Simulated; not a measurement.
# Relaxation around C on the As site in AlAs

C on the As site in AlAs, a crystal with space group F4̄3m: charge state −1, in a supercell of 64 atoms. The atoms were relaxed with PBEsol.

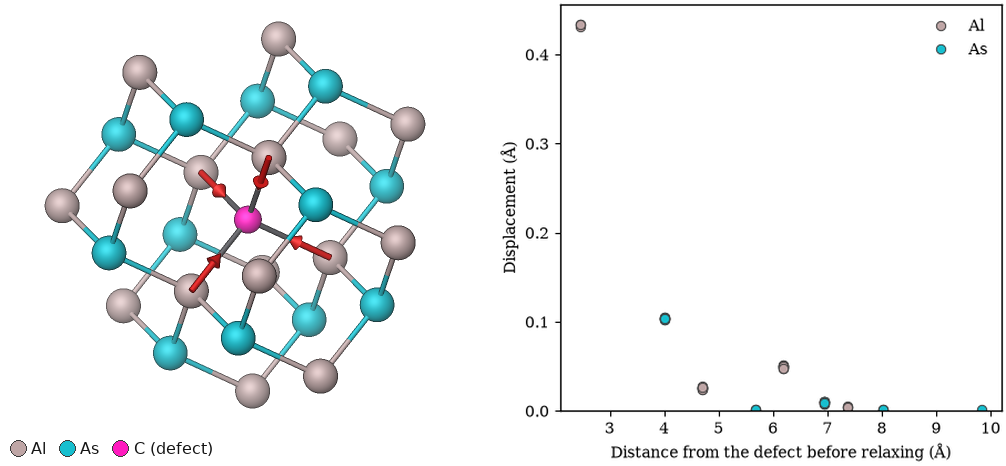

Left: the surroundings of the defect before relaxing, with arrows 3 times as long as the displacements. Right: how far each other atom moves.

The nearest neighbours of the C atom are four Al. Their distance from it shrinks from 2.46 to 2.02 Å on average. The largest displacement of another atom is 0.43 Å; beyond 5.7 Å, half the shortest distance between a defect and its periodic image, no atom moves by more than 0.06 Å.

Run time: 63 s on 4 threads of Intel Xeon Platinum 8259CL at 2.50GHz (Skylake/Cascade Lake), shared host (relaxation of atoms, PBEsol, Al32As31C, 64 atoms, charge -1, k-mesh 1×1×1, cutoff 420 eV).
